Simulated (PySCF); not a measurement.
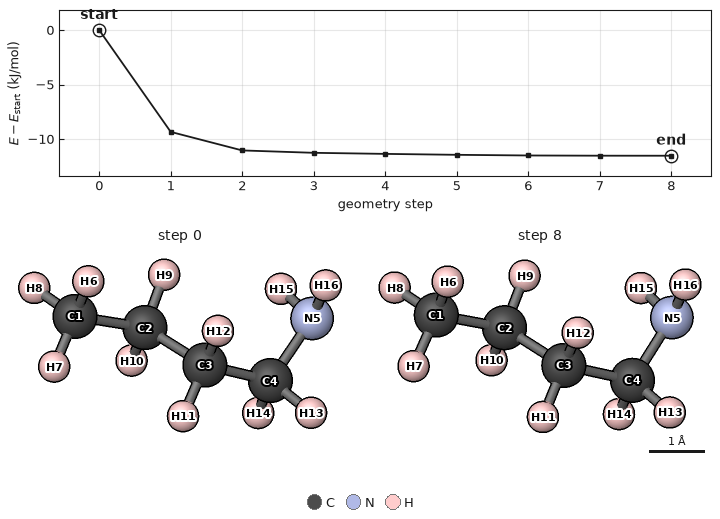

First and last geometry of a relaxation of C4H11N, with the history of the run. The picture is a ball-and-stick view, seen at a tilt.

The start comes from GFN2-xTB. Its atoms were then displaced at random by about 0.01 Å.

All numbers below come from PBE0-D3(BJ)/def2-TZVP geometry optimisation, gas phase (PySCF 2.14.0, density-fitted response routines). 

**What do the curves and the structures tell?**

It converged. The energy falls by 11.5 kJ/mol in 8 geometry steps. The largest move after the best rigid fit is that of H14, 0.040 Å. By element the largest moves are H 0.040 Å, C 0.039 Å, N 0.027 Å. Near-neighbour distances that change, for instance: C3–C4 1.488 → 1.525 Å, C4–H13 1.130 → 1.094 Å, C1–H7 1.063 → 1.093 Å, C1–C2 1.547 → 1.519 Å. Bond angles that change, for instance: N5–C4–H13 103.5° → 107.7°, C3–C4–H14 112.7° → 109.2°, C2–C1–H6 108.1° → 111.0°. Cost: 3 min on 1 thread of Arm Neoverse V2, with other jobs on the host.
